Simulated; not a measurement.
A ladder of methods for AlH3 (SMILES [AlH3])

The species is AlH3 (4 atoms), meant as a singlet with charge 0. As SMILES, `[AlH3]`. The shape was relaxed beforehand at r2SCAN/def2-SVP.

```xyz
4

Al    0.0140   -0.0152   -0.0050
H     0.6342    0.6723    1.2859
H    -1.3434   -0.8334    0.1053
H     0.7507    0.1161   -1.4065
```

Quantity: the adiabatic ionisation energy (to the doublet cation, shapes relaxed at r2SCAN/def2-SVP, no zero-point term), in eV. The values are calculated.

| level | kind | program | value (eV) | less CCSD(T)/def2-TZVPP | CPU time (all runs) |
| --- | --- | --- | --- | --- | --- |
| HF/def2-TZVPP | Hartree–Fock | unnamed code | 9.78 | -0.75 | 0.58 s |
| SVWN5/def2-TZVPP | LDA | unnamed code | 10.25 | -0.28 | 1.1 s |
| BLYP/def2-TZVPP | GGA | unnamed code | 10.21 | -0.32 | 2 s |
| B3LYP/def2-TZVPP | global hybrid | unnamed code | 10.46 | -0.07 | 2.1 s |
| CAM-B3LYP/def2-TZVPP | range-separated hybrid | unnamed code | 10.50 | -0.03 | 2.5 s |
| wB97M-V/def2-TZVPP | range-separated hybrid | unnamed code | 10.47 | -0.06 | 7.8 s |
| RPA@PBE/def2-TZVPP | RPA | unnamed code | 10.71 | +0.18 | 2.9 s |
| MP2/def2-TZVPP | perturbation theory | unnamed code | 10.47 | -0.06 | 0.74 s |
| CCSD(T)/def2-TZVPP | coupled cluster or CI | unnamed code | 10.53 | 0.00 | 3.9 s |

CCSD(T)/def2-TZVPP is the highest level here, not the true value. The values span 9.78 to 10.71 eV. In so small a basis fixed costs decide the times, and correlated methods can beat functionals. Times are those of the runs behind each value, whatever else they computed, on shared processors: orders of magnitude only.

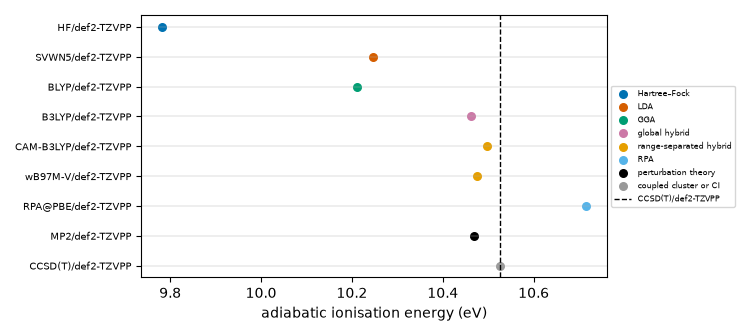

The values of the table, level by level.

Hardware for the timed runs behind this: one thread of Arm Neoverse V1. The hosts were shared, and the program was a development build.
